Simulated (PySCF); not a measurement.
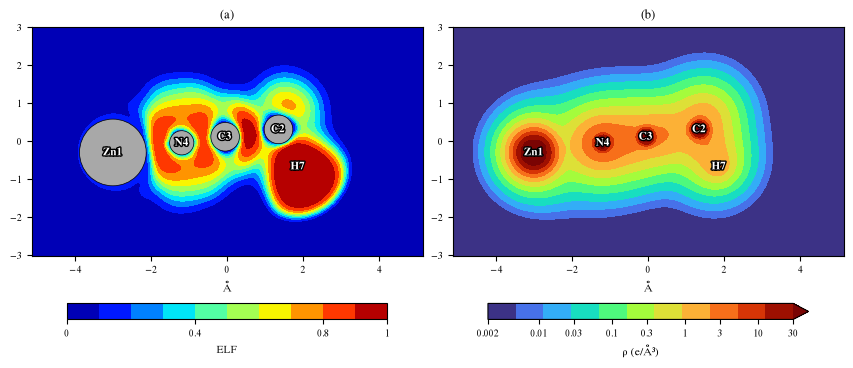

The picture shows: C₂H₃NZn (charge +2). (a) electron localisation function; (b) total electron density on the plane of atoms C3, C2 and H7. Grey discs cover the atomic cores in the ELF map.

Geometry: PBE0-D3(BJ)/def2-TZVPD.

The calculation used wB97M-D3(BJ)/def2-TZVPD, SCF density, gas phase in PySCF.

```xyz
7

Zn   -0.6061    0.0328   -0.2483
C    -1.7879    1.1739   -4.3343
C    -1.4097    0.8063   -3.0180
N    -1.0996    0.5063   -1.9468
H    -1.3600    0.4545   -5.0461
H    -2.8837    1.1657   -4.4119
H    -1.4075    2.1816   -4.5510
```

### Read the bonding off the picture.

Atoms in the plane: Zn, C, N and H. C–N (1.15 Å): ρ at the midpoint is about 3.6 e/Å³; the ELF peaks at about 0.85 between the atoms; a multiple bond. C–C (1.42 Å): ρ is about 2 e/Å³ halfway; the ELF peaks at about 0.95 between the atoms; localised, covalent bonding. Zn–N (1.83 Å): ρ at the midpoint is about 0.86 e/Å³; the ELF peaks at about 0.90 in the valence shell of N, 0.6 Å from its nucleus, and is about 0.25 at the midpoint. C–H (1.10 Å): the density is about 2 e/Å³ at the midpoint; the ELF climbs to about 1 towards the hydrogen, as it does in any bond to H; an ordinary covalent bond to hydrogen.

Time and hardware: the PySCF run behind this (7 atoms in its input) took 48 s on one thread of Intel Xeon Platinum 8488C, with a peak memory of 0.66 GiB. The host was shared with other jobs.
